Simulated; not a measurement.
# Zr: field-gradient calculation

Zr (P6₃/mmc, 2 atoms in the cell), computed with DFT, PBE, all-electron PAW with datasets made for the crystal, scalar-relativistic, no spin polarisation.

It belongs to a series of runs on one base structure; here: z stretched by -2 % at fixed volume, crystal datasets. Figures and captions count atoms from 1; the log counts them from 0 in places.

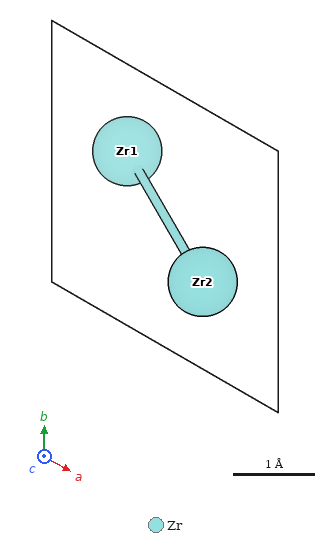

Fig. 1: The structure (ball-and-stick view of the cell of the calculation, along the c axis; atoms are numbered from 1 in the order of the input).

## Input
```yaml
crystal:
  lattice:
    - [3.2587142483, 0.0, 0.0]
    - [-1.6293571241, 2.8221293227, 0.0]
    - [0.0, 0.0, 5.0868377688]
  atoms:
    - { symbol: Zr, position: [0.3333333333, 0.6666666667, 0.25] }
    - { symbol: Zr, position: [0.6666666667, 0.3333333333, 0.75] }
kpoints:
  mp_grid: { grid: [13, 13, 7] }
scf:
  occupations: { method: fermi_dirac, width: 0.03 }
hamiltonian:
  xc: pbe
  pseudopotentials: { kind: all_electron, datasets: crystal }
output:
  forces: true
  stress: true
  eigenvalues: true
  efg: { contact_densities: true }
```

Machine: 1 thread of Arm Neoverse N1, 24 GiB of memory available, shared host.

Run as:
```bash
dft run input.yaml --threads 1 --pin off --max-ram 2048MiB --backend cpu --events-out ev --progress --plain --runs-dir out
```

## The program's output
```
hamiltonian.pseudopotentials.datasets: crystal makes datasets for this crystal and solves the spheres of its atoms anew in each pass: cutoff 240.0 eV, the density's 960.0 eV; recipe 6667622e75e3.33, for an error of 0.50 meV an atom under PBE, 1.0 meV for the cell; an energy difference from a run of another recipe may be off by several times the error for the cell, under r2SCAN by more, where some 0.1 meV an atom stays at smaller errors; Zr in spheres of 1.376 Å, 12 of its electrons in bands
band count auto-derived: 21 (N_el = 24.0; filled up to band 12; 16 by the electrons, moments and atoms)
Zr: output.efg is read without spin–orbit coupling, which moves field gradients at and beside such atoms by some per cent and up to a factor of two; PAW files take it under magnetization.noncollinear and magnetization.spin_orbit
Engine: dft, aarch64-unknown-linux-gnu
Pseudopotentials: kind: all_electron
Pseudopotential: Zr, paw, valence charge 12, recommended cutoff 240 eV (normal), crystal/all_electron/pbe/scalar/gaussian/Zr, Koelling and Harmon's equation, gaussian nucleus
Functional definition: PBE
  parameter kappa = 0.804
  parameter beta = 0.06672455060314922
  exchange = pbe_x(kappa = kappa, mu = beta*pi^2/3)
  correlation = pbe_c(beta = beta)
Crystal: 2 atoms, lattice volume = 46.781 Å³
Basis set: ecut = 240 eV, 391 PW (Γ), exchange–correlation on 36×36×54 points (8 copies of the dense FFT grid, shifted against one another)
Bands: 21, of which v1, the nominal top of the filled ones, is band 12 counted from 1 (11 counted from 0)
Symmetry: 24 space group operations
Space group: P63/mmc (ITA 194), of the structure as read, at distance tolerance 3.6e-5 Å
k-points: 84 of 1183
Non-local potential: Zr, projectors of the file, l = 0: 2, l = 1: 2, l = 2: 2
PAW form: soft (Blöchl's): semilocal exchange-correlation on the pseudo side does not see the compensation charge
PAW one-centre angular grid: Zr, 590 points (default); XC on its mesh's 1891 points in the sphere
Initial density: superposition of atomic densities (neutral atoms: chi_scale 0, normalization atom)
Initial wavefunctions: pseudopotential atomic-orbital guess
Functional: x = pbe(κ = 0.804, μ = 0.2195149727645171), c = pbe(β = 0.06672455060314922)
iter 1 solved again at ethr=2.52e-3 eV; its pass at ethr=1.00e-1 eV (dr2=6.06e-1 eV) is discarded
SCF iter   1: F=—  HF=-195854.419506 eV  |F-HF|=—  |Δ(HF+E_count)|=         —  Δρ=3.17e-2  dr2=6.15e-1  ethr=2.52e-3  ⟨swp⟩=2.6  Hψ=9384  notcnv=0
preconditioner: auto → none  [metal: Δε(μ)=0.039 eV  Ē_g=5.812 eV  σ=0.030 eV  W_gap=0.29  n_scr=8 (ndim 8)  ℏωp=15.4 eV  f_vac=0.000  D(μ)=2.35/eV (n_scr^D=22)  sad-step TF]
SCF iter   2: F=—  HF=-195854.275464 eV  |F-HF|=—  |Δ(HF+E_count)|=   1.44e-1  Δρ=1.94e-2  dr2=2.32e-1  ethr=2.52e-3  ⟨swp⟩=2.0  Hψ=3528  notcnv=0
iter 3 solved again at ethr=3.29e-5 eV; its pass at ethr=9.67e-4 eV (dr2=7.89e-3 eV) is discarded
SCF iter   3: F=—  HF=-195854.215631 eV  |F-HF|=—  |Δ(HF+E_count)|=   5.98e-2  Δρ=4.25e-3  dr2=7.93e-3  ethr=3.29e-5  ⟨swp⟩=2.0  Hψ=8763  notcnv=0
SCF iter   4: F=—  HF=-195854.216966 eV  |F-HF|=—  |Δ(HF+E_count)|=   1.34e-3  Δρ=4.12e-4  dr2=7.71e-5  ethr=3.29e-5  ⟨swp⟩=3.0  Hψ=3890  notcnv=0  defer=1
SCF iter   5: F=—  HF=-195854.218013 eV  |F-HF|=—  |Δ(HF+E_count)|=   1.05e-3  Δρ=2.25e-4  dr2=1.66e-5  ethr=3.21e-7  ⟨swp⟩=3.1  Hψ=4937  notcnv=0  defer=1
SCF iter   6: F=—  HF=-195854.218019 eV  |F-HF|=—  |Δ(HF+E_count)|=   6.53e-6  Δρ=3.34e-5  dr2=1.55e-7  ethr=6.91e-8  ⟨swp⟩=3.0  Hψ=3168  notcnv=0  defer=1
SCF iter   7: F=-195854.218020 eV  HF=-195854.218020 eV  |F-HF|=1.19e-9  |Δ(HF+E_count)|=   3.32e-7  Δρ=6.88e-6  dr2=1.47e-8  ethr=6.44e-10  ⟨swp⟩=3.0  Hψ=3801  notcnv=0
SCF 1 converged in 7 iterations: F = -195854.218019 eV  dr2 = 1.47e-8
  Residual-converged pass: ⟨swp⟩=3.0  Hψ=3022  notcnv=0  max |occ|·‖R‖ = 5.3e-6 eV (tolerance 5.3e-6 eV)  dr2=1.47e-8  dr2_onsite=5.97e-9  max |Δocc| = 3.1e-9
  greatest PAW one-centre occupation: 0.996 electrons in one spin orbital (limit 2), on the Zr atom at site 1 (counted from 0), in its partial waves of l = 0
SCF converged after 7 iterations
Free energy (F): -195854.218019 eV
Harris-Foulkes:  -195854.218019 eV  (|F-HF|=1.19e-9)
Internal energy: -195854.210053 eV  (E = F + TS)
E sigma→0 (E₀):  -195854.214036 eV
Entropy (-TS):   -0.007966 eV (-3.983 meV/atom)
Past the cutoff: the bands carry plane waves up to 1.75 times it, of which those up to 1.5 times it add -0.000303 eV an atom, each by itself; the spheres take 0.000178 eV an atom off the energy for waves past 1.75 times it
By the cutoff:   a pressure is off by up to 0.005 GPa (1.2 times the spheres' own share and the shells' term, over an atom's volume, and 0.004 GPa: a bound that held against runs at twice the plane waves)
Past the cutoffs: a stress includes 0.0008 GPa for waves and charges beyond them, in addition to the slope of what the spheres take
In the spheres:  the bands' charges fall short by 3.5e-6 e at most (sound up to 1e-3)
Fermi energy:    15.724446 eV
--- Per-component energies (eV) ---
  E_band       = -153.547716
  E_kinetic    = 362.026942
  E_local      = -910.747704  (includes V_loc(G=0)·N_el)
  E_nonlocal   = 127.005435
  E_hartree    = 455.556549
  E_xc         = -165.504457
  E_vxc        = -215.547264  (∫ρ·V_xc dr)
  E_paw        = -196903.046325  (= ΣΔE_a)
  E_vpaw       = -3701.350969  (= ΣTr[D̂ρ^β])
  E_ewald      = -2093.454102
  E_smearing   = -0.007966  (= −TS)
  E_closure    = 3273.953609  (closes the sum)
  Σ components = -195854.218019   (vs F -195854.218019, Δ=0.00e0)
  The terms above E_closure are by the made datasets' own strengths, without shells solved beside the bands.
--- Forces (eV/Å), atoms counted from 1 ---
  atom   1  Zr     0.00000000     0.00000000     0.00000000
  atom   2  Zr    -0.00000000    -0.00000000     0.00000000
  max |Σ_I F_I| component: 1.85e-17 eV/Å
--- Stress (GPa, compression-positive) ---
       -0.708245       0.000000       0.000000
        0.000000      -0.708245       0.000000
        0.000000       0.000000       1.794198
  P = ⅓ Tr σ = 0.1259 GPa (1.259 kbar)
--- PAW observables at the nuclei: V_zz in 10²¹ V/m², potentials from the cell's mean, atoms counted from 1 ---
  atom   1  Zr V_zz =    +5.109554   η = 0.0000   by run symmetry: allowed
            electrostatic potential = -5928.131697 V   contact ρ = 490604.436350 e/Å³
  atom   2  Zr V_zz =    +5.109554   η = 0.0000   by run symmetry: allowed
            electrostatic potential = -5928.131697 V   contact ρ = 490604.436350 e/Å³
--- Band table (eV; the first three rows and the last of 84) ---
  k-point 0: bands = ["-33.1508", "-32.9872", "-11.6940", "-10.8371", "-10.8371", "-10.6823", "-10.6823", "-10.6623", "10.0501", "12.6799", "16.5133", "16.5133", "16.8664", "17.0069", "17.2483", "17.2483", "17.6738", "17.6738", "20.0722"]
  k-point 1: bands = ["-33.1429", "-32.9954", "-11.6462", "-10.8295", "-10.8295", "-10.7171", "-10.6900", "-10.6900", "10.2248", "12.6741", "16.4061", "16.4061", "16.6785", "16.7253", "17.1046", "17.1046", "17.9608", "17.9608", "20.1388"]
  k-point 2: bands = ["-33.1205", "-33.0184", "-11.5105", "-10.8684", "-10.8082", "-10.8082", "-10.7117", "-10.7117", "10.7174", "12.5611", "16.0677", "16.2859", "16.2859", "16.3643", "16.7916", "16.7916", "18.5890", "18.5890", "20.1606"]
  k-point 83: bands = ["-32.9860", "-32.9825", "-11.4623", "-11.4531", "-11.2205", "-11.1477", "-10.8350", "-10.8191", "13.9881", "14.0588", "14.6036", "14.6284", "15.5953", "15.7097", "17.5493", "18.0178", "19.9677", "20.1521", "23.1428"]
```

## Summary

- outcome: converged
- space group (tolerance 0.01 Å): P6₃/mmc (194)
- electrons in bands (core shells apart): 24
- free energy: −195854.2180 eV
- Fermi energy: 15.724 eV
- pressure: 0.13 GPa
- field gradient V_zz (10²¹ V/m²): Zr 5.11, Zr 5.11
- largest force (length of the vector): under 0.001 eV/Å
- wall time: 15 s
- peak memory: 0.4 GiB

## Notes

The program warns: the field gradients leave out spin–orbit coupling.
